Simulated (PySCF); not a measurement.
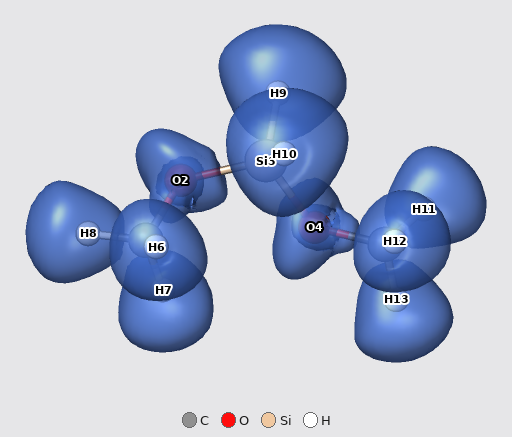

Figure. C$_{2}$H$_{8}$O$_{2}$Si (SMILES CO[SiH2]OC). Isosurface of the electron localisation function at 0.75 (blue), seen across its widest extent. Only the valence region is drawn (cores and ρ < 0.01 e/Å³ removed).

Geometry: PBE0-D3(BJ)/ma-def2-SVP.

The calculation used PySCF 2.14.0, density-fitted response routines, DFT single point, gas phase, functional wB97X.

```xyz
13

C     2.2574    0.3993   -0.3511
O     1.6381   -0.6440    0.3548
Si    0.0869   -0.6296    0.9242
O    -0.9455   -0.4249   -0.3648
C    -2.2556    0.0667   -0.3263
H     2.1386    1.3720    0.1609
H     1.8496    0.4908   -1.3719
H     3.3331    0.1806   -0.4237
H    -0.1100   -1.9410    1.5936
H    -0.1357    0.5176    1.8625
H    -2.9686   -0.7030    0.0195
H    -2.3501    0.9481    0.3348
H    -2.5491    0.3687   -1.3431
```

Q: What do the ELF domains correspond to?

A: At this value the surface marks out eight regions around hydrogen nuclei and two regions on O in which the atom's valence shell and bonds are merged. Profiles from the grid: C–O (1.40 Å): the ELF peaks at about 0.90 between the atoms; a shared but strongly polarised pair. Si–O (1.65 Å): the ELF peaks at about 0.90 between the atoms: a polar covalent bond.

Timing: the PySCF run behind this (13 atoms in its input) took 8.2 s on one thread of Arm Neoverse V1, with a peak memory of 0.73 GiB. The host was shared with other jobs, which can slow a run.
